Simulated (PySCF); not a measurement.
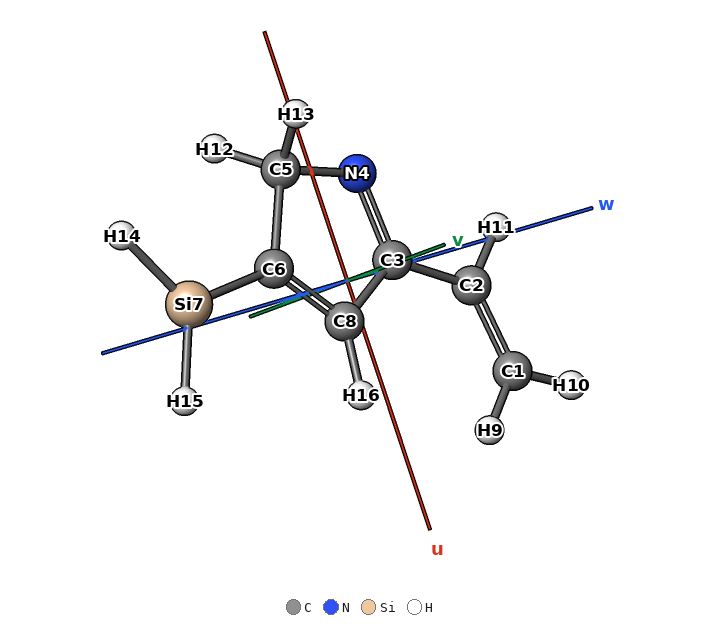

The lines u, v and w are the principal axes of the g tensor. Charge 0, doublet. The computed structure is the end point of a GFN2-xTB optimisation. No frequency run is at hand to confirm it as a minimum. Properties computed with UKS B3LYP, pcH-1 on C H N Si, non-relativistic, mean-field spin-orbit, GIAO (PySCF 2.14.0).

**Along which axis does g lie farthest from the free-electron value?**

Along w (nearly parallel to the C6–Si7 bond): the shift is 2794 ppm.

Give the principal values and shifts.

```json
{"axis": "u", "g": "2.00387", "shift (ppm)": "1550"}
{"axis": "v", "g": "2.00218", "shift (ppm)": "−138"}
{"axis": "w", "g": "2.00511", "shift (ppm)": "2794"}
```

The geometry is semi-empirical. Around Si such bond lengths and angles can be off by a tenth of an ångström or more and by several degrees, and values that hang on the shape move with them.

Time and hardware: the PySCF run behind this (16 atoms in its input) took 1.8 min on one thread of Arm Neoverse V1, with a peak memory of 0.96 GiB. The host was shared with other jobs.
